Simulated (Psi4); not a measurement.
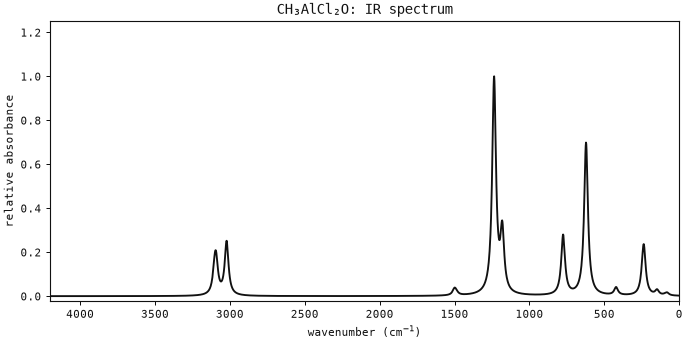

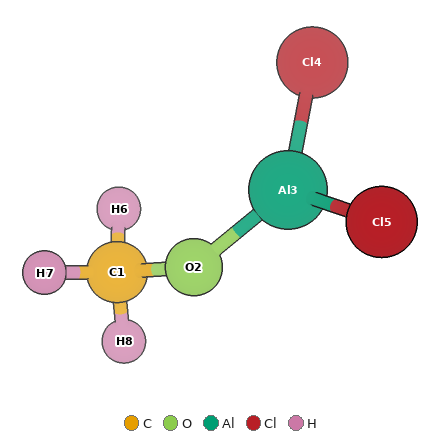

Infrared spectrum of CH₃AlCl₂O, SMILES C[O][Al]([Cl])[Cl], singlet. Unscaled harmonic wavenumbers and double-harmonic intensities, PBE0/def2-TZVP (dispersion D4) in Psi4, at a geometry relaxed at this level, isolated molecule. Lorentzian lines of 30 cm⁻¹ full width. Close modes add up in the curve.

> Which lines are the most intense?

1236.2 cm⁻¹ (285.6 km/mol), 622.3 cm⁻¹ (202.5 km/mol) and 1181.7 cm⁻¹ (79.6 km/mol).

> List the modes.

```tsv
cm⁻¹	km/mol
78.3	0.0
81.5	3.6
99.5	0.6
148.2	6.7
236.1	51.9
241.5	18.0
421.7	10.3
622.3	202.5
775.2	79.3
1181.7	79.6
1190.9	0.1
1236.2	285.6
1486.5	1.8
1495.7	2.8
1501.4	6.5
3022.1	70.9
3091.8	35.6
3101.6	28.6
```

Caveats: one conformer of a flexible molecule.
